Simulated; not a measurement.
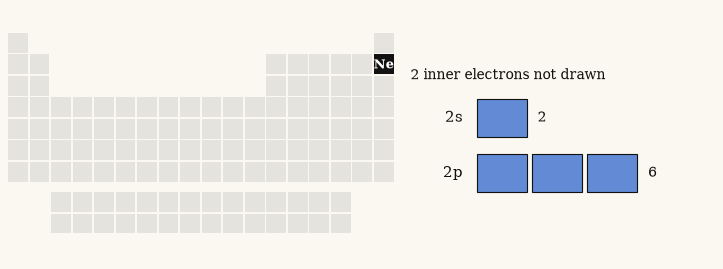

**Figure 1.** Left, the place of neon in the periodic table; right, the outer shells as the input fills them: a box for each of the 2l + 1 orbitals, shaded by the share of the shell that is filled, with the electron count at the right.

# Atomic calculation for Ne

A free Ne atom in the configuration [He] 2s2 2p6. Computed at this level: non-relativistic Kohn-Sham, exchange-only PBE, spin-polarised, spherical densities, point nucleus (the in-house radial solver).

**Input file**
```
Z 10
configuration [Ne]
relativity non-relativistic
functional pbe,
spin polarised
nucleus point
```

Energies in input and log are in hartree, lengths in bohr.

**The program's output**
```
1s      1   1.0000         -30.47775159
2s      1   1.0000          -1.29343225
2p      1   3.0000          -0.45552890
1s      2   1.0000         -30.47775159
2s      2   1.0000          -1.29343225
2p      2   3.0000          -0.45552890
Etot -128.52012983522482
Ekin 128.52012982884122
Encl -310.70888346444895
Eh 65.67702020287598
Exc -12.008396402493076
err 1.6232315370154933e-09
it 15
```

**Orbitals**

| orbital | occupation | energy (eV) | ⟨r⟩ (bohr) | outer maximum (bohr) |
| --- | --- | --- | --- | --- |
| 1s up | 1 | −829.342 | 0.1582 | 0.103 |
| 1s down | 1 | −829.342 | 0.1582 | 0.103 |
| 2s up | 1 | −35.196 | 0.9000 | 0.682 |
| 2s down | 1 | −35.196 | 0.9000 | 0.682 |
| 2p up | 3 | −12.396 | 0.9893 | 0.620 |
| 2p down | 3 | −12.396 | 0.9893 | 0.620 |

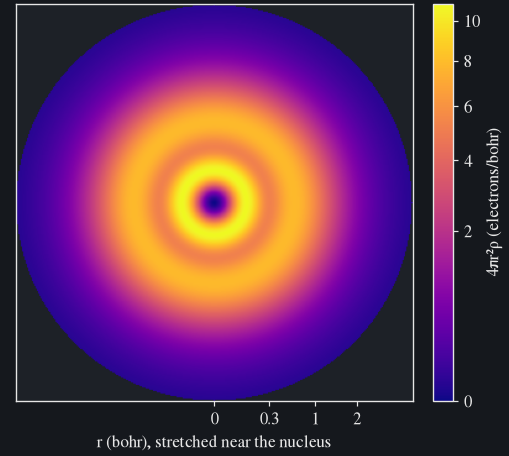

**Figure 2.** The radial density 4πr²ρ as a disc about the nucleus, with the radius drawn as r to the power 0.5. There are 2 maxima, at r = 0.104 and 0.641 bohr, parted by a minimum at 0.307 bohr, inside which lie 2.2 electrons.

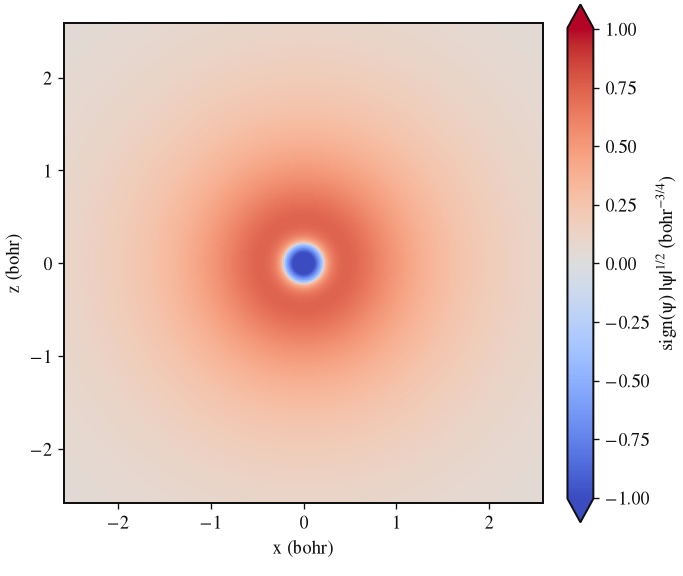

**Figure 3.** The 2s orbital. The radial function comes from the spherical calculation and is multiplied by a real spherical harmonic; the overall sign is chosen so that the largest lobe of P(r) is positive. In the xz plane through the nucleus, the colour gives the signed square root of ψ. It has no angular node and 1 radial node, at r = 0.218 bohr. The outermost maximum of P² lies at 0.682 bohr, ⟨r⟩ = 0.900 bohr, 90 % of the charge lies within 1.45 bohr, and the eigenvalue is −35.2 eV, with 2 electrons in the shell.

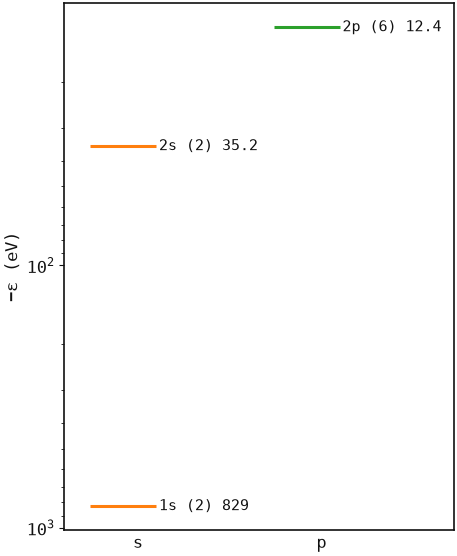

**Figure 4.** All occupied levels, on a logarithmic scale of binding energy, are drawn (occupations in brackets). The highest occupied level is 2p at −12.4 eV. From the top down the occupied levels run 2p (−12.4 eV), 2s (−35.2 eV), 1s (−829.3 eV).

**Summary**

```tsv
quantity	value
outcome	converged
total energy	−128.520130 hartree
kinetic energy	128.520130 hartree
electron–nucleus energy	−310.708883 hartree
Hartree energy	65.677020 hartree
exchange–correlation energy	−12.008396 hartree
radius at density 0.001 e/bohr³	3.02 bohr
SCF iterations	15
hardware	1 CPU thread, shared host
```

Cost: the run behind this took 0.16 s on one thread (processor not recorded).
